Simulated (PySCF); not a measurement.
# GaH8NOSi: core binding energies at several levels of theory

Aim: compute the core binding energies of GaH8NOSi (`[NH3+][GaH2-][O][SiH3]`) at several levels, and see how far they spread and what each costs.

The runs use PySCF 2.14.0, with density-fitted response routines of our own; the level of theory stands in each step. All values are computed, except where a source is named. Atoms count from 0, in the outputs and in this text.

### 1 The molecule as given

12 atoms, charge 0, multiplicity 1; geometry from: GFN2-xTB. The atoms were then displaced at random by about 0.01 Å, so the start is not that level's minimum.

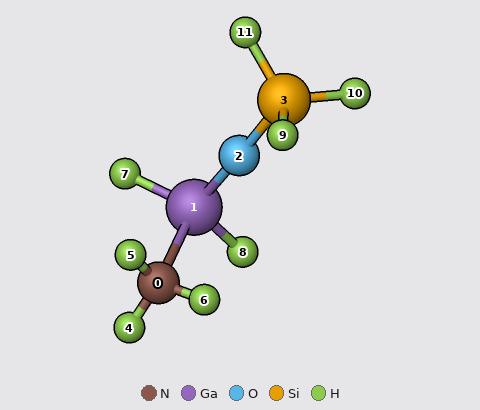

As it starts; nitrogen brown, gallium purple, oxygen blue, silicon amber, hydrogen green, atoms numbered.

### 2 Optimising the geometry at PBE0-D3(BJ)/def2-SVP

Job settings and geometry (Å):

```
{"job": {"xc": "PBE0", "basis": "def2-SVP", "d3": "d3bj", "grid": 1, "shake": 0.01, "kind": "geom"}, "charge": 0, "multiplicity": 1}
N     -1.844060    -0.799230    -0.066540
Ga    -0.852890     1.143870     0.124480
O      0.734780     0.415460     0.030480
Si     2.316800    -0.106310    -0.027820
H     -2.882450    -0.848930    -0.106010
H     -1.521020    -1.348110     0.691180
H     -1.481920    -1.165690    -0.936050
H     -1.243070     1.630550     1.527730
H     -1.280040     1.889650    -1.138010
H      2.200910    -1.547840    -0.325540
H      2.981110     0.609400    -1.075160
H      2.911540     0.098910     1.292240
```

Run with:

```sh
OMP_NUM_THREADS=1 python probes_run.py task.json out
```

This one command runs all jobs of the session in turn.

What it wrote:

```text
step   0  E = -2348.23574097  max force = 0.056954
step   1  E = -2348.24641632  max force = 0.017347
step   2  E = -2348.24737056  max force = 0.005105
step   3  E = -2348.24751200  max force = 0.001662
step   4  E = -2348.24756635  max force = 0.002443
step   5  E = -2348.24775901  max force = 0.004242
step   6  E = -2348.24798146  max force = 0.004965
step   7  E = -2348.24819627  max force = 0.003473
step   8  E = -2348.24853157  max force = 0.001836
step   9  E = -2348.24858818  max force = 0.001496
step  10  E = -2348.24863923  max force = 0.001179
step  11  E = -2348.24865902  max force = 0.000757
step  12  E = -2348.24867157  max force = 0.000709
step  13  E = -2348.24867489  max force = 0.000370
optimisation converged
```

Wall time 2.2 min (1 thread of Arm Neoverse N1, shared host); peak memory 0.49 GiB.

Step by step:

| step | energy from step 0 (eV) | largest force component (eV/Å) |
| --- | --- | --- |
| 0 | 0.0000 | 2.9287 |
| 1 | -0.2905 | 0.8920 |
| 2 | -0.3165 | 0.2625 |
| 3 | -0.3203 | 0.0855 |
| 4 | -0.3218 | 0.1256 |
| 5 | -0.3270 | 0.2181 |
| 6 | -0.3331 | 0.2553 |
| 7 | -0.3389 | 0.1786 |
| 8 | -0.3480 | 0.0944 |
| 9 | -0.3496 | 0.0769 |
| 10 | -0.3510 | 0.0606 |
| 11 | -0.3515 | 0.0389 |
| 12 | -0.3519 | 0.0365 |
| 13 | -0.3519 | 0.0190 |

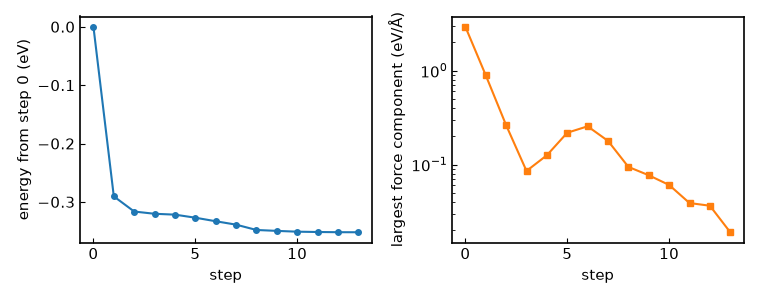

Energy and force, step by step.

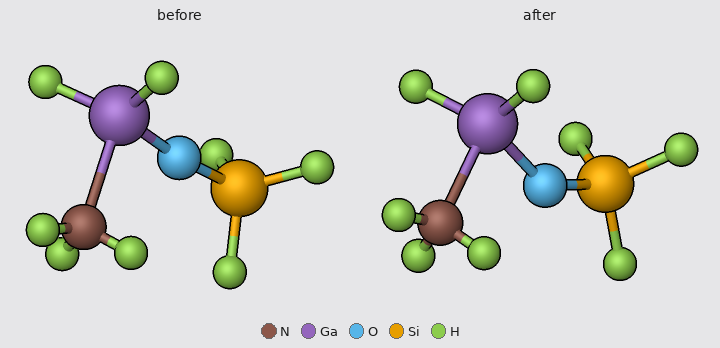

The geometry before (left) and after (right).

Distances of close pairs at the start and the end, largest changes first:

| bond | before (Å) | after (Å) | change (Å) |
| --- | --- | --- | --- |
| Ga1–O2 | 1.749 | 1.833 | +0.083 |
| N0–Ga1 | 2.190 | 2.119 | -0.070 |
| Si3–H10 | 1.432 | 1.502 | +0.070 |
| Ga1–H8 | 1.527 | 1.575 | +0.048 |
| Ga1–H7 | 1.536 | 1.575 | +0.039 |
| Si3–H11 | 1.462 | 1.502 | +0.039 |
| O2–Si3 | 1.667 | 1.635 | -0.032 |
| N0–H5 | 0.990 | 1.020 | +0.031 |

The end geometry stands in the next job.

| at the end point | value |
| --- | --- |
| point group (found at 0.08 Å tolerance) | C1 |
| rotational constants (GHz, main isotopes) | 7.308, 1.608, 1.377 |
| dipole moment (D) | 5.67 |

### 3 X-ray photoelectron lines: SCAN, X2C

Job settings and geometry (Å):

```
{"job": {"kind": "xps"}, "charge": 0, "multiplicity": 1}
N     -2.012601    -0.742479    -0.101140
Ga    -0.794356     0.975737     0.133994
O      0.690309    -0.094292     0.036057
Si     2.324437    -0.055043    -0.002042
H     -3.020496    -0.601193    -0.160705
H     -1.820406    -1.373356     0.677551
H     -1.700895    -1.215831    -0.949911
H     -1.160188     1.456371     1.588581
H     -1.095018     1.790731    -1.180370
H      2.856681    -1.425211    -0.296753
H      2.854375     0.870616    -1.059604
H      2.919082     0.385963     1.304295
```

With the program's defaults for keys left out, this is: delta-SCF UKS SCAN, pcX-2 on the ionised atom, pcseg-1 elsewhere, spin-free X2C.

What it wrote:

```text
ground state, core basis on atom 0 (N), 144 functions
  cycle   1  E = -2364.47258750  |g| = 8.48e-01
  cycle   2  E = -2363.62671403  |g| = 2.12e+00
  cycle   3  E = -2364.60853790  |g| = 1.97e-01
  cycle   4  E = -2364.61470379  |g| = 1.27e-01
  cycle   5  E = -2364.61774402  |g| = 2.25e-02
  cycle   6  E = -2364.61789153  |g| = 3.34e-03
  cycle   7  E = -2364.61789791  |g| = 9.02e-04
  cycle   8  E = -2364.61789568  |g| = 1.74e-04
  E(ground) = -2364.90959483 Eh
hole in N 1s of atom 0
  cycle   1  E = -2348.95997161  |g| = 1.85e+00
  cycle   2  E = -2341.92909246  |g| = 3.12e+00
  cycle   3  E = -2349.32189341  |g| = 7.09e-01
  cycle   4  E = -2349.46491843  |g| = 6.56e-01
  cycle   5  E = -2349.61251050  |g| = 2.67e-01
  cycle   6  E = -2349.64147780  |g| = 2.88e-02
  cycle   7  E = -2349.64200208  |g| = 8.00e-03
  cycle   8  E = -2349.64204380  |g| = 2.22e-03
  cycle   9  E = -2349.64204590  |g| = 8.23e-04
  cycle  10  E = -2349.64204397  |g| = 3.21e-04
  E(ion) = -2349.93347037 Eh   <S^2> = 0.7642   hole on atom = 1.000   binding energy = 407.521 eV
ground state, core basis on atom 2 (O), 144 functions
  cycle   1  E = -2364.63845648  |g| = 1.11e-01
  cycle   2  E = -2364.63515091  |g| = 1.50e-01
  cycle   3  E = -2364.63870410  |g| = 5.43e-02
  cycle   4  E = -2364.63922630  |g| = 2.77e-03
  cycle   5  E = -2364.63922604  |g| = 5.08e-04
  cycle   6  E = -2364.63922958  |g| = 2.32e-04
  E(ground) = -2364.92982619 Eh
hole in O 1s of atom 2
  cycle   1  E = -2344.08584937  |g| = 2.23e+00
  cycle   2  E = -2343.61615909  |g| = 2.22e+00
  cycle   3  E = -2344.88900743  |g| = 3.78e-01
  cycle   4  E = -2344.92945775  |g| = 7.66e-02
  cycle   5  E = -2344.93173250  |g| = 2.89e-02
  cycle   6  E = -2344.93210148  |g| = 1.12e-02
  cycle   7  E = -2344.93215523  |g| = 2.89e-03
  cycle   8  E = -2344.93215887  |g| = 9.39e-04
  cycle   9  E = -2344.93215978  |g| = 1.84e-04
  E(ion) = -2345.22426369 Eh   <S^2> = 0.7634   hole on atom = 1.000   binding energy = 536.216 eV
ground state, core basis on atom 3 (Si), 155 functions
  cycle   1  E = -2364.70454696  |g| = 3.04e-01
  cycle   2  E = -2364.69891938  |g| = 2.01e-01
  cycle   3  E = -2364.69722991  |g| = 2.16e-01
  cycle   4  E = -2364.70634609  |g| = 1.71e-02
  cycle   5  E = -2364.70639418  |g| = 1.82e-03
  cycle   6  E = -2364.70639652  |g| = 4.95e-04
  E(ground) = -2364.95911756 Eh
hole in Si 1s of atom 3
  cycle   1  E = -2295.79451000  |g| = 4.35e+00
  cycle   2  E = -2294.53720093  |g| = 2.36e+00
  cycle   3  E = -2291.16317392  |g| = 2.31e+00
  cycle   4  E = -2296.71215673  |g| = 5.26e-01
  cycle   5  E = -2296.72795967  |g| = 5.40e-01
  cycle   6  E = -2296.83336334  |g| = 1.33e-01
  cycle   7  E = -2296.84278871  |g| = 3.50e-02
  cycle   8  E = -2296.84321604  |g| = 1.87e-02
  cycle   9  E = -2296.84336899  |g| = 4.81e-03
  cycle  10  E = -2296.84337918  |g| = 6.86e-04
  cycle  11  E = -2296.84337870  |g| = 1.69e-04
  E(ion) = -2297.10480429 Eh   <S^2> = 0.7523   hole on atom = 1.000   binding energy = 1846.410 eV
hole in Si 2p of atom 3
  cycle   1  E = -2360.45654540  |g| = 1.23e+00
  cycle   2  E = -2359.92383943  |g| = 1.22e+00
  cycle   3  E = -2360.68819499  |g| = 3.41e-01
  cycle   4  E = -2360.77019493  |g| = 7.73e-02
  cycle   5  E = -2360.76923844  |g| = 1.01e-01
  cycle   6  E = -2360.77332143  |g| = 1.91e-02
  cycle   7  E = -2360.77348792  |g| = 4.49e-03
  cycle   8  E = -2360.77349861  |g| = 2.09e-03
  cycle   9  E = -2360.77350086  |g| = 9.75e-04
  cycle  10  E = -2360.77350387  |g| = 3.20e-04
  E(ion) = -2361.03812545 Eh   <S^2> = 0.7514   hole on atom = 1.003   binding energy = 106.696 eV
  2p3/2 = 106.465 eV   2p1/2 = 107.089 eV
```

Run time: 38 s. Hardware: 1 thread of Arm Neoverse N1, shared host; peak memory 0.48 GiB.

Binding energies by hole, beside the orbital energy of the ground state; the difference holds orbital relaxation and, for a density functional, its self-interaction error:

| hole | stands for | environment | ΔSCF (eV; 2p as the shell's mean) | −ε (eV) | ⟨S²⟩ |
| --- | --- | --- | --- | --- | --- |
| N1s on N0 | N0 | donor nitrogen of a Lewis adduct | 407.52 | 387.9 | 0.764 |
| O1s on O2 | O2 | oxygen bonded to Ga, Si | 536.22 | 515.3 | 0.763 |
| Si1s on Si3 | Si3 | silicon bonded to O, 3 H | 1846.41 | 1793.0 | 0.752 |
| Si2p on Si3 | Si3 | silicon bonded to O, 3 H | 106.67 | 95.7 | 0.751 |

With the spin-orbit splitting: Si3 2p3/2 106.47, 2p1/2 107.09 eV. The table gives each 2p level as the mean over the whole 2p shell (two parts 2p3/2, one part 2p1/2), which differs a little from the single hole in the log.

### 4 Core-electron binding energies: B3LYP, X2C

Settings changed since step 3:

```diff
@@ -1,2 +1,2 @@
-{"job": {"kind": "xps"}, "charge": 0, "multiplicity": 1}
+{"job": {"kind": "xps", "xc": "B3LYP"}, "charge": 0, "multiplicity": 1}
 N     -2.012601    -0.742479    -0.101140
```

Method: delta-SCF UKS B3LYP, pcX-2 on the ionised atom, pcseg-1 elsewhere, spin-free X2C.

What it wrote:

```text
ground state, core basis on atom 0 (N), 144 functions
  cycle   1  E = -2364.68487377  |g| = 8.66e-01
  cycle   2  E = -2364.05236616  |g| = 1.92e+00
  cycle   3  E = -2364.82814467  |g| = 1.44e-01
  cycle   4  E = -2364.83119127  |g| = 9.81e-02
  cycle   5  E = -2364.83298723  |g| = 1.52e-02
  cycle   6  E = -2364.83305036  |g| = 1.75e-03
  cycle   7  E = -2364.83304886  |g| = 3.66e-04
  E(ground) = -2364.83603514 Eh
hole in N 1s of atom 0
  cycle   1  E = -2349.18411502  |g| = 1.86e+00
  cycle   2  E = -2344.21491217  |g| = 2.84e+00
  cycle   3  E = -2349.60827067  |g| = 6.16e-01
  cycle   4  E = -2349.78358704  |g| = 4.27e-01
  cycle   5  E = -2349.83935379  |g| = 2.19e-01
  cycle   6  E = -2349.85786523  |g| = 2.23e-02
  cycle   7  E = -2349.85813217  |g| = 5.29e-03
  cycle   8  E = -2349.85814411  |g| = 1.12e-03
  cycle   9  E = -2349.85814512  |g| = 4.03e-04
  E(ion) = -2349.86135142 Eh   <S^2> = 0.7584   hole on atom = 1.000   binding energy = 407.482 eV
ground state, core basis on atom 2 (O), 144 functions
  cycle   1  E = -2364.85406548  |g| = 7.25e-02
  cycle   2  E = -2364.85344376  |g| = 7.02e-02
  cycle   3  E = -2364.85406917  |g| = 3.88e-02
  cycle   4  E = -2364.85432241  |g| = 4.82e-03
  cycle   5  E = -2364.85432741  |g| = 8.99e-04
  cycle   6  E = -2364.85432678  |g| = 5.82e-05
  E(ground) = -2364.85721699 Eh
hole in O 1s of atom 2
  cycle   1  E = -2344.31782957  |g| = 2.25e+00
  cycle   2  E = -2343.95779573  |g| = 2.19e+00
  cycle   3  E = -2345.13456651  |g| = 2.92e-01
  cycle   4  E = -2345.15794439  |g| = 4.85e-02
  cycle   5  E = -2345.15867660  |g| = 1.86e-02
  cycle   6  E = -2345.15881678  |g| = 4.34e-03
  cycle   7  E = -2345.15882366  |g| = 7.99e-04
  cycle   8  E = -2345.15882523  |g| = 2.87e-04
  E(ion) = -2345.16165677 Eh   <S^2> = 0.7572   hole on atom = 1.000   binding energy = 535.943 eV
ground state, core basis on atom 3 (Si), 155 functions
  cycle   1  E = -2364.89530855  |g| = 1.76e-01
  cycle   2  E = -2364.89419870  |g| = 1.07e-01
  cycle   3  E = -2364.89435309  |g| = 9.64e-02
  cycle   4  E = -2364.89608083  |g| = 1.25e-02
  cycle   5  E = -2364.89610547  |g| = 8.63e-04
  cycle   6  E = -2364.89610610  |g| = 1.90e-04
  E(ground) = -2364.89977497 Eh
hole in Si 1s of atom 3
  cycle   1  E = -2296.02205123  |g| = 4.39e+00
  cycle   2  E = -2296.43074204  |g| = 1.97e+00
  cycle   3  E = -2296.91569575  |g| = 6.38e-01
  cycle   4  E = -2297.01527777  |g| = 4.37e-01
  cycle   5  E = -2297.08500667  |g| = 9.60e-02
  cycle   6  E = -2297.08953487  |g| = 8.78e-03
  cycle   7  E = -2297.08955606  |g| = 5.18e-03
  cycle   8  E = -2297.08956812  |g| = 9.06e-04
  cycle   9  E = -2297.08956932  |g| = 1.74e-04
  E(ion) = -2297.09309592 Eh   <S^2> = 0.7517   hole on atom = 1.000   binding energy = 1845.114 eV
hole in Si 2p of atom 3
  cycle   1  E = -2360.65405962  |g| = 1.22e+00
  cycle   2  E = -2360.70835080  |g| = 9.41e-01
  cycle   3  E = -2360.95040870  |g| = 2.43e-01
  cycle   4  E = -2360.96744160  |g| = 1.36e-01
  cycle   5  E = -2360.97432279  |g| = 2.37e-02
  cycle   6  E = -2360.97460888  |g| = 3.39e-03
  cycle   7  E = -2360.97461234  |g| = 1.37e-03
  cycle   8  E = -2360.97461345  |g| = 3.74e-04
  E(ion) = -2360.97817017 Eh   <S^2> = 0.7517   hole on atom = 1.002   binding energy = 106.712 eV
  2p3/2 = 106.493 eV   2p1/2 = 107.112 eV
```

It took 54 s on 1 thread of Arm Neoverse N1, shared host; peak memory 0.59 GiB.

The holes in one table. −ε is the ground-state orbital energy:

| hole | stands for | environment | ΔSCF (eV; 2p as the shell's mean) | −ε (eV) | ⟨S²⟩ |
| --- | --- | --- | --- | --- | --- |
| N1s on N0 | N0 | donor nitrogen of a Lewis adduct | 407.48 | 391.7 | 0.758 |
| O1s on O2 | O2 | oxygen bonded to Ga, Si | 535.94 | 519.4 | 0.757 |
| Si1s on Si3 | Si3 | silicon bonded to O, 3 H | 1845.11 | 1802.5 | 0.752 |
| Si2p on Si3 | Si3 | silicon bonded to O, 3 H | 106.70 | 98.3 | 0.752 |

With the spin-orbit splitting: Si3 2p3/2 106.49, 2p1/2 107.11 eV. The table gives each 2p level as the mean over the whole 2p shell (two parts 2p3/2, one part 2p1/2), which differs a little from the single hole in the log.

### 5 Core holes by ΔSCF: PBE0, X2C

Settings changed since step 4:

```diff
@@ -1,2 +1,2 @@
-{"job": {"kind": "xps", "xc": "B3LYP"}, "charge": 0, "multiplicity": 1}
+{"job": {"kind": "xps", "xc": "PBE0"}, "charge": 0, "multiplicity": 1}
 N     -2.012601    -0.742479    -0.101140
```

Method: delta-SCF UKS PBE0, pcX-2 on the ionised atom, pcseg-1 elsewhere, spin-free X2C.

What it wrote:

```text
ground state, core basis on atom 0 (N), 144 functions
  cycle   1  E = -2364.08820931  |g| = 7.90e-01
  cycle   2  E = -2363.68980697  |g| = 1.59e+00
  cycle   3  E = -2364.21106658  |g| = 1.01e-01
  cycle   4  E = -2364.21263856  |g| = 6.29e-02
  cycle   5  E = -2364.21338190  |g| = 1.02e-02
  cycle   6  E = -2364.21340619  |g| = 9.99e-04
  cycle   7  E = -2364.21340685  |g| = 2.70e-04
  E(ground) = -2364.21634546 Eh
hole in N 1s of atom 0
  cycle   1  E = -2348.58144207  |g| = 1.86e+00
  cycle   2  E = -2345.69134404  |g| = 2.47e+00
  cycle   3  E = -2349.06654092  |g| = 5.61e-01
  cycle   4  E = -2349.20745646  |g| = 3.47e-01
  cycle   5  E = -2349.24549111  |g| = 1.70e-01
  cycle   6  E = -2349.25675568  |g| = 1.59e-02
  cycle   7  E = -2349.25689014  |g| = 4.29e-03
  cycle   8  E = -2349.25690372  |g| = 1.42e-03
  cycle   9  E = -2349.25690618  |g| = 5.04e-04
  cycle  10  E = -2349.25690668  |g| = 1.62e-04
  E(ion) = -2349.26001482 Eh   <S^2> = 0.7603   hole on atom = 1.000   binding energy = 406.982 eV
ground state, core basis on atom 2 (O), 144 functions
  cycle   1  E = -2364.23436178  |g| = 9.47e-02
  cycle   2  E = -2364.23390181  |g| = 6.37e-02
  cycle   3  E = -2364.23417759  |g| = 5.17e-02
  cycle   4  E = -2364.23464074  |g| = 5.93e-03
  cycle   5  E = -2364.23464931  |g| = 7.61e-04
  cycle   6  E = -2364.23465002  |g| = 5.92e-05
  E(ground) = -2364.23752627 Eh
hole in O 1s of atom 2
  cycle   1  E = -2343.71205735  |g| = 2.25e+00
  cycle   2  E = -2343.47387552  |g| = 2.08e+00
  cycle   3  E = -2344.53622853  |g| = 2.70e-01
  cycle   4  E = -2344.55653160  |g| = 4.29e-02
  cycle   5  E = -2344.55709592  |g| = 1.50e-02
  cycle   6  E = -2344.55718875  |g| = 3.69e-03
  cycle   7  E = -2344.55719404  |g| = 7.84e-04
  cycle   8  E = -2344.55719575  |g| = 2.76e-04
  E(ion) = -2344.55999947 Eh   <S^2> = 0.7585   hole on atom = 1.000   binding energy = 535.453 eV
ground state, core basis on atom 3 (Si), 155 functions
  cycle   1  E = -2364.27481522  |g| = 2.18e-01
  cycle   2  E = -2364.27358292  |g| = 1.08e-01
  cycle   3  E = -2364.27320891  |g| = 1.14e-01
  cycle   4  E = -2364.27564382  |g| = 8.91e-03
  cycle   5  E = -2364.27565686  |g| = 5.74e-04
  cycle   6  E = -2364.27565818  |g| = 1.69e-04
  E(ground) = -2364.27919082 Eh
hole in Si 1s of atom 3
  cycle   1  E = -2295.43388243  |g| = 4.38e+00
  cycle   2  E = -2295.95188006  |g| = 1.84e+00
  cycle   3  E = -2296.37345559  |g| = 5.52e-01
  cycle   4  E = -2296.44964659  |g| = 3.64e-01
  cycle   5  E = -2296.49903892  |g| = 7.48e-02
  cycle   6  E = -2296.50175770  |g| = 6.53e-03
  cycle   7  E = -2296.50177134  |g| = 3.57e-03
  cycle   8  E = -2296.50177583  |g| = 6.86e-04
  cycle   9  E = -2296.50177638  |g| = 1.67e-04
  E(ion) = -2296.50520392 Eh   <S^2> = 0.7518   hole on atom = 1.000   binding energy = 1844.224 eV
hole in Si 2p of atom 3
  cycle   1  E = -2360.04761544  |g| = 1.22e+00
  cycle   2  E = -2360.14711942  |g| = 8.64e-01
  cycle   3  E = -2360.34885707  |g| = 2.14e-01
  cycle   4  E = -2360.36237749  |g| = 1.16e-01
  cycle   5  E = -2360.36741655  |g| = 2.00e-02
  cycle   6  E = -2360.36761860  |g| = 2.71e-03
  cycle   7  E = -2360.36762000  |g| = 1.20e-03
  cycle   8  E = -2360.36762164  |g| = 3.68e-04
  E(ion) = -2360.37107073 Eh   <S^2> = 0.7521   hole on atom = 1.002   binding energy = 106.345 eV
  2p3/2 = 106.126 eV   2p1/2 = 106.742 eV
```

Run time: 55 s. Hardware: 1 thread of Arm Neoverse N1, shared host; peak memory 0.59 GiB.

The holes in one table. −ε is the ground-state orbital energy:

| hole | stands for | environment | ΔSCF (eV; 2p as the shell's mean) | −ε (eV) | ⟨S²⟩ |
| --- | --- | --- | --- | --- | --- |
| N1s on N0 | N0 | donor nitrogen of a Lewis adduct | 406.98 | 393.5 | 0.760 |
| O1s on O2 | O2 | oxygen bonded to Ga, Si | 535.45 | 521.6 | 0.759 |
| Si1s on Si3 | Si3 | silicon bonded to O, 3 H | 1844.22 | 1806.2 | 0.752 |
| Si2p on Si3 | Si3 | silicon bonded to O, 3 H | 106.33 | 99.1 | 0.752 |

With the spin-orbit splitting: Si3 2p3/2 106.13, 2p1/2 106.74 eV. The table gives each 2p level as the mean over the whole 2p shell (two parts 2p3/2, one part 2p1/2), which differs a little from the single hole in the log.

(Continued in part 2 of 3.)
